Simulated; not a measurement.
A free Fr atom; electrons: [Rn] 7s1. Level of theory: scalar-relativistic Kohn-Sham, PBE, spin-unpolarised, spherical densities, point nucleus. Computed with the in-house radial solver.

```
Z 87
configuration [Rn] 7s1
relativity scalar-relativistic
functional pbe,pbe
spin unpolarised
nucleus point
c 137.035999084
```

The run was one of a batch (task.json lists them), launched with:
```bash
python run_ks.py task.json out
```

Wanted: the electron density ρ(r) on a logarithmic scale.

The density falls from 1.8×10⁶ electrons/bohr³ at the inner end (r = 0.00058 bohr) to 0.001 at r = 4.89 bohr, a common measure of the size of an atom or ion. The highest occupied orbital, 7s (⟨r⟩ = 5.51 bohr, −2.17 eV), is also the most diffuse and sets the fall-off far out: over the last part drawn ln ρ falls by 0.87 per bohr, against 2√(−2ε) = 0.80 for the pure exponential. The steps in the slope mark the shells; the radial density has its minima at 0.019, 0.081 and 0.23 bohr.

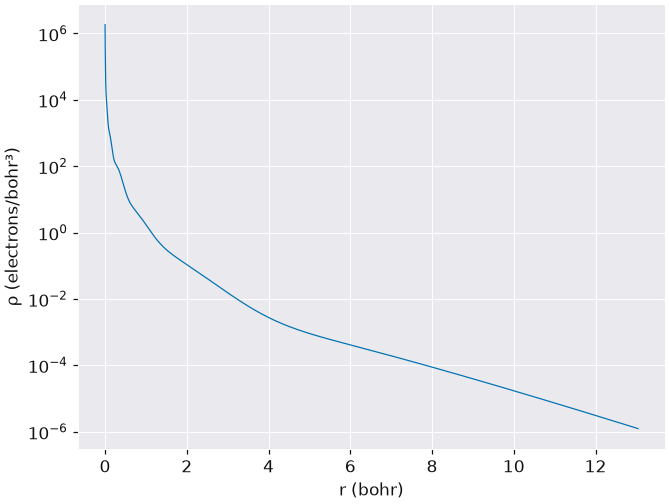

Run time: the run behind this took 0.17 s on one thread of AMD EPYC 7R43. The host was shared, so the time is rough.
